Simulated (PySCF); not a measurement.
**Geometry relaxation of C3H5N3Si**

- system: C3H5N3Si, SMILES [SiH3]c1cnncn1
- method: PBE0-D3(BJ)/def2-SVP geometry optimisation, gas phase (PySCF 2.14.0)

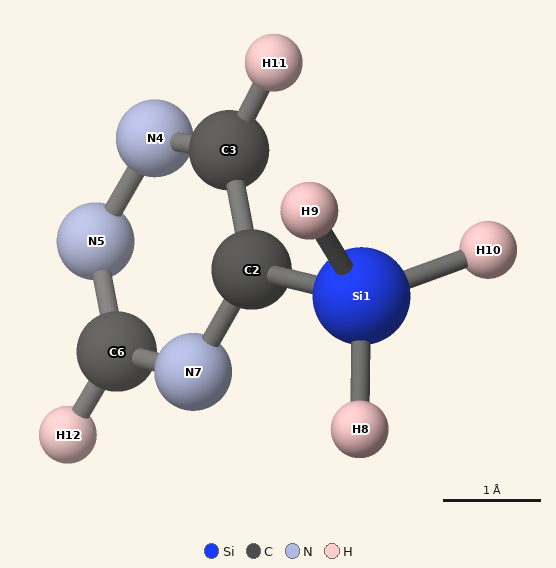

Fig. 1: The starting structure (ball-and-stick view, seen at a tilt; atoms are numbered from 1 in the order of the input). Bond lengths as drawn: C–C 1.41 Å, C–H 1.08 to 1.09 Å, C–N 1.26 to 1.34 Å, C–Si 1.93 Å, H–Si 1.42 to 1.48 Å and N–N 1.33 Å.

**Input**
```
{"job": {"xc": "PBE0", "basis": "def2-SVP", "d3": "d3bj", "grid": 1, "shake": 0.01, "kind": "geom"}, "charge": 0, "multiplicity": 1}
Si     2.079210    -0.259520     0.017680
C      0.168220    -0.022220    -0.003930
C     -0.503310     1.219920    -0.013190
N     -1.763590     1.314200    -0.013670
N     -2.514090     0.212900    -0.027590
C     -1.890580    -0.934560    -0.021210
N     -0.561320    -1.118400    -0.009730
H      2.363770    -1.655090     0.013640
H      2.546050     0.449960     1.234570
H      2.562960     0.437970    -1.173270
H      0.051810     2.152960     0.008270
H     -2.499450    -1.826380    -0.020590
```

The first line tells a small driver script what to run in PySCF; the rest is the geometry in Å.

Launch command:
```bash
OMP_NUM_THREADS=1 python <driver script> task.json out
```

**The program's output**
```
step   0  E = -570.26739872  max force = 0.067575
step   1  E = -570.27409969  max force = 0.016414
step   2  E = -570.27447634  max force = 0.008966
step   3  E = -570.27453179  max force = 0.004872
step   4  E = -570.27460584  max force = 0.002584
step   5  E = -570.27461801  max force = 0.001026
step   6  E = -570.27462201  max force = 0.000385
optimisation converged
```

**Trajectory as extended XYZ (Å, eV, eV/Å), 7 frames, from step=0 to step=6**
```
12
Properties=species:S:1:pos:R:3:forces:R:3 step=0 energy=-15517.76632
Si    2.0792   -0.2595    0.0177   -1.2184   1.3565   0.2904
C     0.1682   -0.0222   -0.0039    0.6717  -0.2935  -0.0401
C    -0.5033    1.2199   -0.0132    3.0593  -0.2616   0.1410
N    -1.7636    1.3142   -0.0137   -3.4748   0.3930  -0.0891
N    -2.5141    0.2129   -0.0276   -0.2349   0.5385   0.0438
C    -1.8906   -0.9346   -0.0212    0.5244  -0.1877  -0.0117
N    -0.5613   -1.1184   -0.0097   -0.1505  -0.4048   0.0299
H     2.3638   -1.6551    0.0136    0.3280  -1.2454   0.0200
H     2.5461    0.4500    1.2346    0.2514  -0.0131   0.1379
H     2.5630    0.4380   -1.1733    0.4028   0.2051  -0.4658
H     0.0518    2.1530    0.0083    0.2510   0.3536  -0.0350
H    -2.4994   -1.8264   -0.0206   -0.4100  -0.4406  -0.0213
12
Properties=species:S:1:pos:R:3:forces:R:3 step=1 energy=-15517.94866
Si    1.6270    0.6544   -0.0820    0.0227  -0.3550   0.0312
C    -0.2706    0.8061   -0.0090    0.1200   0.1172  -0.0109
C    -0.9157    2.0479    0.0286   -0.8304   0.0242  -0.0502
N    -2.2570    2.1498    0.0248    0.8440   0.1750   0.0302
N    -2.9655    1.0516    0.0145   -0.1279  -0.1684   0.0364
C    -2.3284   -0.1189    0.0181   -0.0292  -0.0679  -0.0439
N    -1.0127   -0.3049   -0.0066    0.0246   0.0082   0.0046
H     1.9601   -0.8016   -0.1113    0.0108   0.1189  -0.0282
H     2.2279    1.2909    1.1242   -0.0153   0.0664   0.0422
H     2.1505    1.3467   -1.2967   -0.0471   0.0171  -0.0102
H    -0.3672    2.9944    0.0470   -0.0123   0.0205  -0.0027
H    -2.9701   -1.0086    0.0295    0.0401   0.0439   0.0014
12
Properties=species:S:1:pos:R:3:forces:R:3 step=2 energy=-15517.95891
Si    1.6301    0.6358   -0.0780    0.0060  -0.0352   0.0388
C    -0.2639    0.8216   -0.0163   -0.1025  -0.0611  -0.0151
C    -0.9292    2.0551    0.0199   -0.2579   0.2363   0.0152
N    -2.2608    2.1555    0.0373    0.4610  -0.0316   0.0042
N    -2.9661    1.0509    0.0326   -0.0873  -0.1838   0.0068
C    -2.3199   -0.1147    0.0144   -0.0865   0.0584   0.0047
N    -1.0029   -0.2913   -0.0162    0.0574  -0.0409  -0.0008
H     1.9608   -0.8148   -0.1112   -0.0114   0.0282  -0.0104
H     2.2240    1.2811    1.1312   -0.0078   0.0146  -0.0065
H     2.1500    1.3294   -1.2934   -0.0030   0.0080  -0.0076
H    -0.3906    3.0077    0.0360    0.0333   0.0074  -0.0181
H    -2.9531   -1.0085    0.0247   -0.0012  -0.0004  -0.0111
12
Properties=species:S:1:pos:R:3:forces:R:3 step=3 energy=-15517.96042
Si    1.6244    0.6293   -0.0741    0.0003   0.0898   0.0183
C    -0.2678    0.8196   -0.0214    0.0520  -0.1453  -0.0156
C    -0.9191    2.0629    0.0141   -0.0911  -0.1128   0.0314
N    -2.2419    2.1540    0.0501   -0.0921   0.0516  -0.0008
N    -2.9587    1.0507    0.0501   -0.0196  -0.0542  -0.0041
C    -2.3240   -0.1192    0.0135   -0.0121   0.2505   0.0135
N    -1.0065   -0.2939   -0.0224    0.1362   0.0244  -0.0014
H     1.9639   -0.8147   -0.1109    0.0062  -0.0470   0.0032
H     2.2067    1.2868    1.1360    0.0010  -0.0158  -0.0259
H     2.1367    1.3288   -1.2900    0.0208   0.0008  -0.0005
H    -0.3755    3.0138    0.0204    0.0148  -0.0240  -0.0136
H    -2.9598   -1.0103    0.0158   -0.0163  -0.0182  -0.0044
12
Properties=species:S:1:pos:R:3:forces:R:3 step=4 energy=-15517.96244
Si    1.6262    0.6308   -0.0748    0.0000   0.0398  -0.0008
C    -0.2675    0.8126   -0.0213    0.0326  -0.0652  -0.0054
C    -0.9216    2.0551    0.0158   -0.0268   0.0063   0.0057
N    -2.2438    2.1561    0.0519   -0.0186   0.0591   0.0007
N    -2.9637    1.0551    0.0515    0.0845  -0.0463   0.0002
C    -2.3244   -0.1111    0.0149   -0.1329  -0.0282  -0.0034
N    -1.0074   -0.2985   -0.0216    0.0475   0.0871   0.0015
H     1.9687   -0.8140   -0.1110    0.0028  -0.0216   0.0021
H     2.2078    1.2885    1.1340    0.0009  -0.0059  -0.0064
H     2.1402    1.3312   -1.2900    0.0058  -0.0029   0.0029
H    -0.3728    3.0028    0.0174    0.0094  -0.0073  -0.0009
H    -2.9632   -1.0008    0.0142   -0.0053  -0.0148   0.0037
12
Properties=species:S:1:pos:R:3:forces:R:3 step=5 energy=-15517.96277
Si    1.6273    0.6313   -0.0761   -0.0037  -0.0077  -0.0051
C    -0.2672    0.8122   -0.0222   -0.0301  -0.0408  -0.0011
C    -0.9218    2.0545    0.0164   -0.0116   0.0527  -0.0026
N    -2.2442    2.1590    0.0524    0.0474  -0.0160   0.0006
N    -2.9629    1.0570    0.0522   -0.0202  -0.0485   0.0010
C    -2.3282   -0.1113    0.0154   -0.0060   0.0488   0.0022
N    -1.0096   -0.2965   -0.0221    0.0152  -0.0046  -0.0018
H     1.9682   -0.8155   -0.1113   -0.0017   0.0042   0.0001
H     2.2101    1.2869    1.1324   -0.0001   0.0021   0.0043
H     2.1451    1.3305   -1.2903   -0.0025  -0.0020   0.0010
H    -0.3705    3.0007    0.0178    0.0035   0.0052   0.0015
H    -2.9677   -1.0011    0.0165    0.0099   0.0066  -0.0001
12
Properties=species:S:1:pos:R:3:forces:R:3 step=6 energy=-15517.96288
Si    1.6265    0.6293   -0.0766   -0.0004  -0.0004  -0.0034
C    -0.2676    0.8115   -0.0236   -0.0072  -0.0159  -0.0011
C    -0.9204    2.0556    0.0157   -0.0032   0.0080   0.0020
N    -2.2421    2.1599    0.0543    0.0096   0.0048   0.0002
N    -2.9626    1.0583    0.0549    0.0002  -0.0198  -0.0009
C    -2.3287   -0.1095    0.0158   -0.0140   0.0198   0.0031
N    -1.0103   -0.2965   -0.0235    0.0133   0.0041  -0.0008
H     1.9673   -0.8172   -0.1115   -0.0008   0.0002   0.0007
H     2.2082    1.2856    1.1324    0.0001  -0.0007   0.0009
H     2.1446    1.3285   -1.2906    0.0001  -0.0014  -0.0002
H    -0.3680    3.0013    0.0168    0.0002   0.0007  -0.0001
H    -2.9682   -0.9991    0.0170    0.0021   0.0007  -0.0004
```

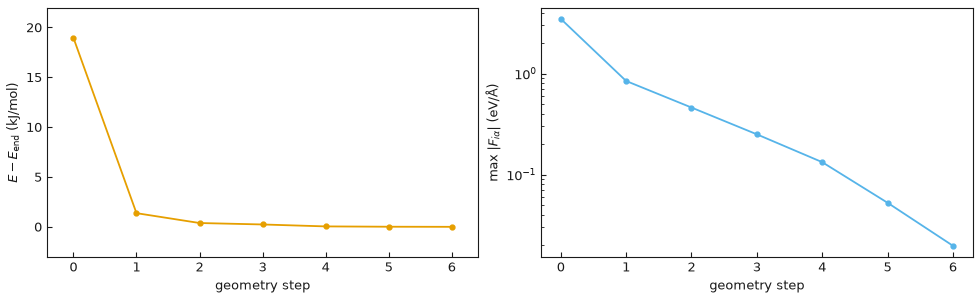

Fig. 2: Progress of the relaxation, step by step (steps are counted from 0).

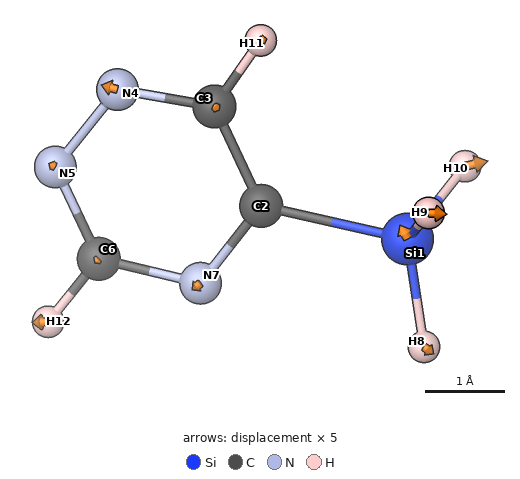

Fig. 3: The starting structure with the displacements as orange arrows, magnified 5 times (ball-and-stick view, seen at a tilt). The two geometries are laid on each other by the best rigid fit. After 6 geometry steps the energy has fallen by 19.0 kJ/mol. The largest force component goes from 3.5 to 0.02 eV/Å. The atom that moves furthest after the best rigid fit is H10 (0.062 Å). By element the largest moves are H 0.062 Å, N 0.046 Å, Si 0.044 Å, C 0.020 Å. Among the contacts that change: C3–N4 1.264 → 1.326 Å, Si1–H8 1.424 → 1.487 Å, Si1–H10 1.462 → 1.494 Å, N5–C6 1.306 → 1.329 Å. Among the angles that change: C2–Si1–H9 105.2° → 108.8°, H8–Si1–H9 114.1° → 110.9°, Si1–C2–C3 125.5° → 123.2°. (Atoms are counted from 1 in the order of the input.)

**Key numbers**

| quantity | value |
| --- | --- |
| outcome | converged |
| total energy | −570.274622 hartree |
| dipole moment | 2.62 D |
| point group | Cs |
| hardware | 1 CPU thread, shared host |
| wall time | 65 s |
| peak memory | 0.54 GiB |

Hardware used: one thread of Arm Neoverse N1. The machine was shared with other jobs.
